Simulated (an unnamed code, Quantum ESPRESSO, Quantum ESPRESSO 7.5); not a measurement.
# Conductance against width: a Pt chain with one bond drawn out

How fast does transmission decay with width? The series: a Pt chain with one bond drawn out.

Program: Quantum ESPRESSO 7.5. Level of theory: plane-wave DFT, PBE, GBRV ultrasoft pseudopotentials (cross-check by the unnamed code with PAW datasets). Results are calculated unless marked as measured.

### Step 1. Starting point

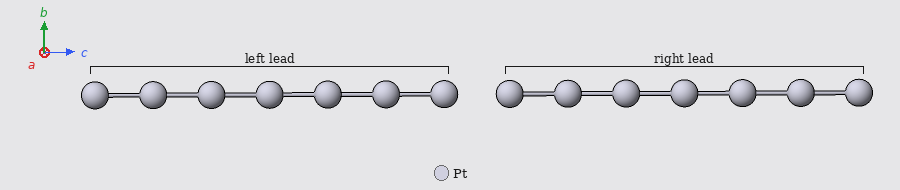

The cell as given, from the side, with the c axis across the page (platinum light grey).

The cell holds 14 atoms: 14 Pt. Cell: a = 7.500 Å, b = 7.500 Å, c = 33.900 Å, α = 90.0°, β = 90.0°, γ = 90.0°. Regions: left lead, 7 atoms (7 Pt); right lead, 7 atoms (7 Pt). Vacuum lies along a and b. The structure is stacked along c, and the current runs across the ab planes.

Coordinates:

```cif
data_structure
_symmetry_space_group_name_H-M 'P 1'
_symmetry_Int_Tables_number 1
_cell_length_a 7.5000
_cell_length_b 7.5000
_cell_length_c 33.9000
_cell_angle_alpha 90.000
_cell_angle_beta 90.000
_cell_angle_gamma 90.000
_cell_volume 1906.87
loop_
_atom_site_label
_atom_site_type_symbol
_atom_site_fract_x
_atom_site_fract_y
_atom_site_fract_z
_atom_site_occupancy
Pt1 Pt 0.50000 0.50000 0.00000 1
Pt2 Pt 0.50000 0.50000 0.07080 1
Pt3 Pt 0.50000 0.50000 0.14159 1
Pt4 Pt 0.50000 0.50000 0.21239 1
Pt5 Pt 0.50000 0.50000 0.28319 1
Pt6 Pt 0.50000 0.50000 0.35398 1
Pt7 Pt 0.50000 0.50000 0.42478 1
Pt8 Pt 0.50000 0.50000 0.50442 1
Pt9 Pt 0.50000 0.50000 0.57522 1
Pt10 Pt 0.50000 0.50000 0.64602 1
Pt11 Pt 0.50000 0.50000 0.71681 1
Pt12 Pt 0.50000 0.50000 0.78761 1
Pt13 Pt 0.50000 0.50000 0.85841 1
Pt14 Pt 0.50000 0.50000 0.92920 1
```

### Step 2. Self-consistent run, 0.3 Å

One periodic cell holds a stretch of lead, the junction and more lead; the atoms stay as built.

The input, j0.scf.in:

```
&control
  prefix = 'j0.scf'
  outdir = './out'
  pseudo_dir = './pseudo'
  calculation = 'scf'
  tprnfor = .true.
/
&system
  ibrav = 0
  nat = 14
  ntyp = 1
  ecutwfc = 34
  ecutrho = 170
  occupations = 'smearing'
  smearing = 'mv'
  degauss = 0.01
/
&electrons
  conv_thr = 1e-07
  mixing_beta = 0.25
  electron_maxstep = 120
  mixing_mode = 'local-TF'
/
ATOMIC_SPECIES
  Pt  195.0840  pt_pbe_v1.4.uspp.F.UPF
CELL_PARAMETERS angstrom
  7.50000000000000 0.00000000000000 0.00000000000000
  0.00000000000000 7.50000000000000 0.00000000000000
  0.00000000000000 0.00000000000000 33.90000000000000
ATOMIC_POSITIONS crystal
  Pt  0.500000000000 0.500000000000 0.000000000000
  Pt  0.500000000000 0.500000000000 0.070796460177
  Pt  0.500000000000 0.500000000000 0.141592920354
  Pt  0.500000000000 0.500000000000 0.212389380531
  Pt  0.500000000000 0.500000000000 0.283185840708
  Pt  0.500000000000 0.500000000000 0.353982300885
  Pt  0.500000000000 0.500000000000 0.424778761062
  Pt  0.500000000000 0.500000000000 0.504424778761
  Pt  0.500000000000 0.500000000000 0.575221238938
  Pt  0.500000000000 0.500000000000 0.646017699115
  Pt  0.500000000000 0.500000000000 0.716814159292
  Pt  0.500000000000 0.500000000000 0.787610619469
  Pt  0.500000000000 0.500000000000 0.858407079646
  Pt  0.500000000000 0.500000000000 0.929203539823
K_POINTS automatic
  1 1 3 0 0 0
```

Run with:

```sh
OMP_NUM_THREADS=1 mpirun -n 8 pw.x -nk 1 -in j0.scf.in > j0.scf.out
```

Output:

```text
Program PWSCF v.7.5 starts
[citation notice left out]

     Parallel version (MPI & OpenMP), running on       8 processor cores
     Number of MPI processes:                 8
     Threads/MPI process:                     1

     MPI processes distributed on     1 nodes
[...]
Current dimensions of program PWSCF are:
     Max number of different atomic species (ntypx) = 10
     Max number of k-points (npk) =  40000
     Max angular momentum in pseudopotentials (lmaxx) =  4
     Message from routine setup:
     using ibrav=0 with symmetry is DISCOURAGED, use correct ibrav instead

     R & G space division:  proc/nbgrp/npool/nimage =       8
     Subspace diagonalization in iterative solution of the eigenvalue problem:
     a serial algorithm will be used

     Parallelization info
     --------------------
     sticks:   dense  smooth     PW     G-vecs:    dense   smooth      PW
     Min         338     272     69                60190    43072    5481
     Max         339     273     70                60215    43085    5492
     Sum        2709    2177    553               481637   344597   43879

     Using Slab Decomposition

     bravais-lattice index     =            0
     lattice parameter (alat)  =      14.1729  a.u.
     unit-cell volume          =   12868.2303 (a.u.)^3
     number of atoms/cell      =           14
     number of atomic types    =            1
     number of electrons       =       224.00
     number of Kohn-Sham states=          134
     kinetic-energy cutoff     =      34.0000  Ry
     charge density cutoff     =     170.0000  Ry
     scf convergence threshold =      1.0E-07
     mixing beta               =       0.2500
     number of iterations used =            8  local-TF  mixing
     Exchange-correlation=  SLA  PW   PBX  PBC
                           (   1   4   3   4   0   0   0)

     celldm(1)=  14.172946  celldm(2)=   0.000000  celldm(3)=   0.000000
     celldm(4)=   0.000000  celldm(5)=   0.000000  celldm(6)=   0.000000

     crystal axes: (cart. coord. in units of alat)
               a(1) = (   1.000000   0.000000   0.000000 )
               a(2) = (   0.000000   1.000000   0.000000 )
               a(3) = (   0.000000   0.000000   4.520000 )

     reciprocal axes: (cart. coord. in units 2 pi/alat)
               b(1) = (  1.000000  0.000000  0.000000 )
               b(2) = (  0.000000  1.000000  0.000000 )
               b(3) = (  0.000000  0.000000  0.221239 )

     PseudoPot. # 1 for Pt read from file:
     ./pseudo/pt_pbe_v1.4.uspp.F.UPF
     Pseudo is Ultrasoft + core correction, Zval = 16.0
     Generated by new atomic code, or converted to UPF format
     Using radial grid of  985 points,  6 beta functions with:
                l(1) =   0
                l(2) =   0
                l(3) =   1
                l(4) =   1
                l(5) =   2
                l(6) =   2
     Q(r) pseudized with  8 coefficients,  rinner =    1.300   1.300   1.300
                                                       1.300   1.300

     atomic species   valence    mass     pseudopotential
     Pt               16.00   195.08400     Pt( 1.00)

      8 Sym. Ops. (no inversion) found

   Cartesian axes

     site n.     atom                  positions (alat units)
         1        Pt     tau(   1) = (   0.5000000   0.5000000   0.0000000  )
         2        Pt     tau(   2) = (   0.5000000   0.5000000   0.3200000  )
         3        Pt     tau(   3) = (   0.5000000   0.5000000   0.6400000  )
         4        Pt     tau(   4) = (   0.5000000   0.5000000   0.9600000  )
         5        Pt     tau(   5) = (   0.5000000   0.5000000   1.2800000  )
         6        Pt     tau(   6) = (   0.5000000   0.5000000   1.6000000  )
         7        Pt     tau(   7) = (   0.5000000   0.5000000   1.9200000  )
         8        Pt     tau(   8) = (   0.5000000   0.5000000   2.2800000  )
         9        Pt     tau(   9) = (   0.5000000   0.5000000   2.6000000  )
        10        Pt     tau(  10) = (   0.5000000   0.5000000   2.9200000  )
        11        Pt     tau(  11) = (   0.5000000   0.5000000   3.2400000  )
        12        Pt     tau(  12) = (   0.5000000   0.5000000   3.5600000  )
        13        Pt     tau(  13) = (   0.5000000   0.5000000   3.8800000  )
        14        Pt     tau(  14) = (   0.5000000   0.5000000   4.2000000  )

     number of k points=     2  Marzari-Vanderbilt smearing, width (Ry)=  0.0100
                       cart. coord. in units 2pi/alat
        k(    1) = (   0.0000000   0.0000000   0.0000000), wk =   0.6666667
        k(    2) = (   0.0000000   0.0000000   0.0737463), wk =   1.3333333

     Dense  grid:   481637 G-vectors     FFT dimensions: (  60,  60, 270)

     Smooth grid:   344597 G-vectors     FFT dimensions: (  54,  54, 240)

     Estimated max dynamical RAM per process >     296.26 MB

     Estimated total dynamical RAM >       2.31 GB

     Initial potential from superposition of free atoms

     starting charge     216.9998, renormalised to     224.0000

     negative rho (up, down):  2.766E+00 0.000E+00
     Starting wfcs are  168 randomized atomic wfcs

     total cpu time spent up to now is        2.6 secs

     per-process dynamical memory:    83.3 Mb

     Self-consistent Calculation

     iteration #  1     ecut=    34.00 Ry     beta= 0.25
     Davidson diagonalization with overlap
     ethr =  1.00E-02,  avg # of iterations =  2.0

     negative rho (up, down):  2.992E+00 0.000E+00

     total cpu time spent up to now is        6.2 secs

     total energy              =   -2949.71484165 Ry
     estimated scf accuracy    <      29.14153803 Ry

     iteration #  2     ecut=    34.00 Ry     beta= 0.25
[...]
negative rho (up, down):  3.523E+00 0.000E+00

[...]
total energy              =   -2945.11533574 Ry
     estimated scf accuracy    <      14.17725561 Ry

     iteration #  3     ecut=    34.00 Ry     beta= 0.25
[...]
negative rho (up, down):  3.528E+00 0.000E+00

[...]
total energy              =   -2947.05005376 Ry
     estimated scf accuracy    <       0.64170592 Ry

     iteration #  4     ecut=    34.00 Ry     beta= 0.25
[...]
negative rho (up, down):  3.450E+00 0.000E+00

[...]
total energy              =   -2947.06534415 Ry
     estimated scf accuracy    <       0.22028578 Ry

     iteration #  5     ecut=    34.00 Ry     beta= 0.25
[...]
negative rho (up, down):  3.266E+00 0.000E+00

[...]
iteration #  8     ecut=    34.00 Ry     beta= 0.25
[...]
negative rho (up, down):  2.607E+00 0.000E+00

[...]
total energy              =   -2946.95800448 Ry
     estimated scf accuracy    <       0.00523143 Ry

     iteration #  9     ecut=    34.00 Ry     beta= 0.25
[...]
negative rho (up, down):  2.520E+00 0.000E+00

[...]
total energy              =   -2946.95689447 Ry
     estimated scf accuracy    <       0.00102754 Ry

     iteration # 10     ecut=    34.00 Ry     beta= 0.25
[...]
negative rho (up, down):  2.518E+00 0.000E+00

[...]
total energy              =   -2946.95700075 Ry
     estimated scf accuracy    <       0.00010369 Ry

     iteration # 11     ecut=    34.00 Ry     beta= 0.25
[...]
negative rho (up, down):  2.512E+00 0.000E+00

[...]
total energy              =   -2946.95686386 Ry
     estimated scf accuracy    <       0.00004973 Ry

     iteration # 12     ecut=    34.00 Ry     beta= 0.25
[...]
negative rho (up, down):  2.508E+00 0.000E+00

[...]
total energy              =   -2946.95674071 Ry
     estimated scf accuracy    <       0.00001824 Ry

     iteration # 13     ecut=    34.00 Ry     beta= 0.25
[...]
negative rho (up, down):  2.508E+00 0.000E+00

[...]
total energy              =   -2946.95673663 Ry
     estimated scf accuracy    <       0.00000504 Ry

     iteration # 14     ecut=    34.00 Ry     beta= 0.25
[...]
negative rho (up, down):  2.508E+00 0.000E+00

[...]
total energy              =   -2946.95674020 Ry
     estimated scf accuracy    <       0.00000083 Ry

     iteration # 15     ecut=    34.00 Ry     beta= 0.25
[...]
negative rho (up, down):  2.508E+00 0.000E+00

[...]
total energy              =   -2946.95674252 Ry
     estimated scf accuracy    <       0.00000054 Ry

     iteration # 16     ecut=    34.00 Ry     beta= 0.25
[...]
negative rho (up, down):  2.509E+00 0.000E+00

[...]
total energy              =   -2946.95674519 Ry
     estimated scf accuracy    <       0.00000046 Ry

     iteration # 17     ecut=    34.00 Ry     beta= 0.25
[...]
negative rho (up, down):  2.509E+00 0.000E+00

[...]
total energy              =   -2946.95674574 Ry
     estimated scf accuracy    <       0.00000016 Ry

     iteration # 18     ecut=    34.00 Ry     beta= 0.25
[...]
negative rho (up, down):  2.509E+00 0.000E+00

[...]
total energy              =   -2946.95674613 Ry
     estimated scf accuracy    <       0.00000013 Ry

     iteration # 19     ecut=    34.00 Ry     beta= 0.25
[...]
negative rho (up, down):  2.509E+00 0.000E+00

[...]
End of self-consistent calculation

          k = 0.0000 0.0000 0.0000 ( 43103 PWs)   bands (ev):

   -55.8837 -55.8599 -55.8112 -55.6956 -55.5995 -55.4781 -55.3658 -55.2312
   -55.1287 -55.0075 -54.8993 -54.8272 -54.8086 -54.6934 -54.4228 -54.4228
   -54.4228 -54.4228 -54.3896 -54.3896 -54.3701 -54.3701 -54.3693 -54.3693
   -54.3519 -54.3519 -54.3405 -54.3405 -54.3347 -54.3347 -54.3114 -54.3114
   -54.2981 -54.2981 -54.2594 -54.2594 -54.2575 -54.2575 -53.9921 -53.9921
   -53.9764 -53.9764  -9.4905  -9.2309  -8.9871  -8.2586  -7.9613  -6.8414
    -6.8414  -6.7483  -6.7310  -6.7310  -6.5961  -6.5961  -6.4980  -6.2817
    -6.2817  -6.0777  -6.0777  -5.5805  -5.5805  -5.3774  -5.3774  -4.9300
    -4.7632  -4.6829  -4.6829  -4.6431  -4.5756  -4.5162  -4.5162  -4.4955
    -4.4909  -4.4905  -4.4673  -4.4629  -4.4244  -4.4202  -4.3249  -4.3210
    -4.2971  -4.2505  -4.2467  -4.1954  -4.1289  -4.1258  -4.0447  -4.0416
    -3.8931  -3.8909  -3.8507  -3.8329  -3.8304  -3.7785  -3.6905  -3.6905
    -3.6820  -3.6805  -3.6419  -3.6401  -3.5659  -3.5659  -3.5536  -3.5364
    -3.5353  -3.5118  -3.5108  -3.4455  -3.4443  -3.4442  -3.1547  -3.1160
    -2.9700  -2.9336  -2.7877  -2.7877  -2.7792  -2.7048  -2.7048  -2.3239
    -2.3239  -1.6985  -1.6474   0.4929   0.4959   0.6663   0.6663   0.9911
     0.9911   1.0587   1.0588   1.7626   1.7626   1.8163

          k = 0.0000 0.0000 0.0737 ( 43047 PWs)   bands (ev):

   -55.8830 -55.8614 -55.8095 -55.6983 -55.5947 -55.4850 -55.3569 -55.2419
   -55.1178 -55.0165 -54.8898 -54.8388 -54.8026 -54.6935 -54.4228 -54.4228
   -54.4228 -54.4228 -54.3896 -54.3896 -54.3701 -54.3701 -54.3693 -54.3693
   -54.3519 -54.3519 -54.3405 -54.3405 -54.3347 -54.3347 -54.3114 -54.3114
   -54.2981 -54.2981 -54.2594 -54.2594 -54.2575 -54.2575 -53.9921 -53.9921
   -53.9764 -53.9764  -9.4764  -9.2890  -8.8775  -8.4617  -7.6848  -7.1431
    -6.8373  -6.8373  -6.7469  -6.7469  -6.5664  -6.5664  -6.3371  -6.3371
    -6.0529  -5.9930  -5.9930  -5.7097  -5.7097  -5.4264  -5.2182  -5.2182
    -4.8898  -4.8898  -4.6419  -4.5887  -4.4945  -4.4899  -4.4780  -4.4703
    -4.4659  -4.4200  -4.4158  -4.3642  -4.3327  -4.3287  -4.2894  -4.2894
    -4.2811  -4.2373  -4.2337  -4.1479  -4.1445  -4.1254  -4.0208  -4.0180
    -3.9776  -3.9438  -3.9438  -3.9254  -3.9227  -3.8127  -3.7971  -3.7951
    -3.7191  -3.7172  -3.6228  -3.6070  -3.6054  -3.5607  -3.5594  -3.5005
    -3.4995  -3.4466  -3.4454  -3.4033  -3.3124  -3.3124  -3.2597  -3.0834
    -3.0114  -3.0114  -2.8631  -2.7975  -2.7743  -2.5334  -2.5334  -2.3692
    -2.3692  -2.2897  -0.9711  -0.2331   0.7058   0.7058   0.8430   0.8430
     1.1573   1.2514   1.2514   1.5133   1.5133   2.0835

     the Fermi energy is    -3.0596 ev

!    total energy              =   -2946.95674689 Ry
     estimated scf accuracy    <       0.00000002 Ry
     smearing contrib. (-TS)   =      -0.00115798 Ry
     internal energy E=F+TS    =   -2946.95558890 Ry

     The total energy is F=E-TS. E is the sum of the following terms:
     one-electron contribution =   -3392.71405619 Ry
     hartree contribution      =    1699.91214811 Ry
     xc contribution           =    -793.36213219 Ry
     ewald contribution        =    -460.79154865 Ry

     convergence has been achieved in  19 iterations

     negative rho (up, down):  2.509E+00 0.000E+00

     Forces acting on atoms (cartesian axes, Ry/au):

     atom    1 type  1   force =     0.00000000    0.00000000   -0.00202598
     atom    2 type  1   force =     0.00000000    0.00000000   -0.00443096
     atom    3 type  1   force =     0.00000000    0.00000000    0.00140015
     atom    4 type  1   force =     0.00000000    0.00000000    0.00637365
     atom    5 type  1   force =     0.00000000    0.00000000    0.00484983
     atom    6 type  1   force =     0.00000000    0.00000000   -0.00419817
     atom    7 type  1   force =     0.00000000    0.00000000    0.04545738
     atom    8 type  1   force =     0.00000000    0.00000000   -0.04545939
     atom    9 type  1   force =     0.00000000    0.00000000    0.00420470
     atom   10 type  1   force =     0.00000000    0.00000000   -0.00484322
     atom   11 type  1   force =     0.00000000    0.00000000   -0.00637656
     atom   12 type  1   force =     0.00000000    0.00000000   -0.00139653
     atom   13 type  1   force =     0.00000000    0.00000000    0.00442579
     atom   14 type  1   force =     0.00000000    0.00000000    0.00201929

     Total force =     0.065938     Total SCF correction =     0.000465

[...]
=------------------------------------------------------------------------------=
   JOB DONE.
=------------------------------------------------------------------------------=
```

Elapsed: 66 s, on 8 MPI ranks of AMD EPYC 7B13 (Zen 3), shared host; peak memory 2.6 GiB.

This step gave:

```
free energy  : -40095.3891 eV
Fermi energy : -3.060 eV
```

The run needed 19 iterations to bring the estimated error under 1e-07 Ry; the largest force on any atom, held or free, is 1.17 eV/Å.

(Part 1 of 5 ends here.)

[Logs are printed without paths, hosts, clocks, repeated set-up lines and the standing remarks that a program may print on its own settings, such as how far it seeks lower states.]

[Hosts, paths, dates, database ids (printed as entryN), source tags and the programs' standing remarks are cut or masked in the printed files.]

[Maps of the electrostatic potential energy from the unnamed code leave out the sawtooth potential of an applied field or a dipole correction, so their vacuum need not be flat; planar profiles and work functions include it.]
